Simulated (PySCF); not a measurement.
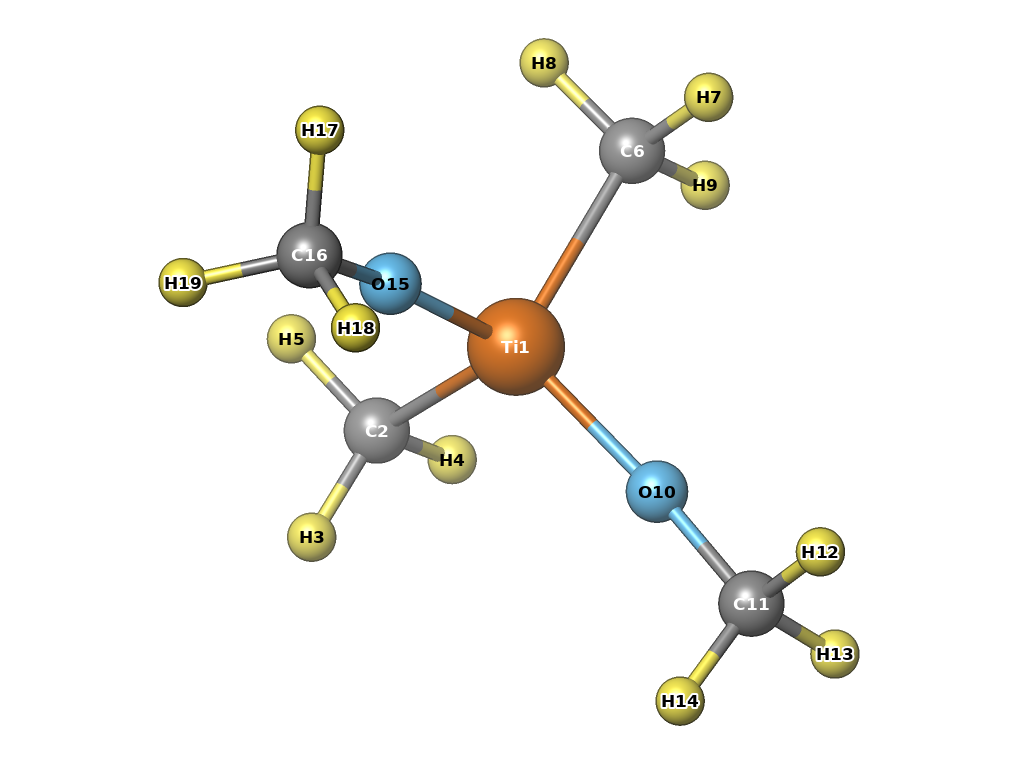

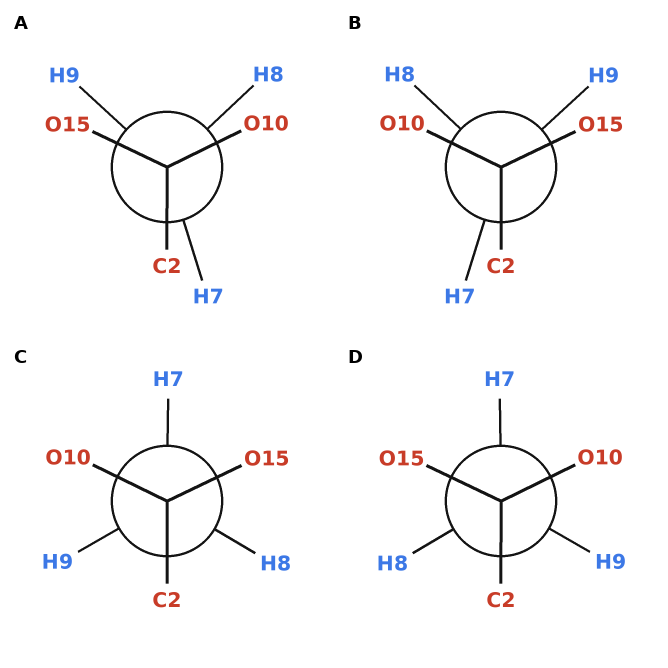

Distant atoms are faded towards the background colour. Bonds that would overlap in a projection are set slightly apart. Charge 0, singlet. Computed geometry: PBE0-D3(BJ)/def2-SVP optimisation. No frequency run is at hand to confirm it as a minimum.

Q: Which Newman projection shows the view along Ti1–C6, with Ti1 in front?

A: D. The torsion angle O10–Ti1–C6–H7 is −65°, synclinal (gauche).

The PBE0-D3(BJ)/def2-SVP geometry optimisation behind this (19 atoms in its input) took 8.2 min of wall time on one thread of Intel Xeon at 2.5 GHz, with a peak memory of 0.74 GiB. The host was shared with other jobs.
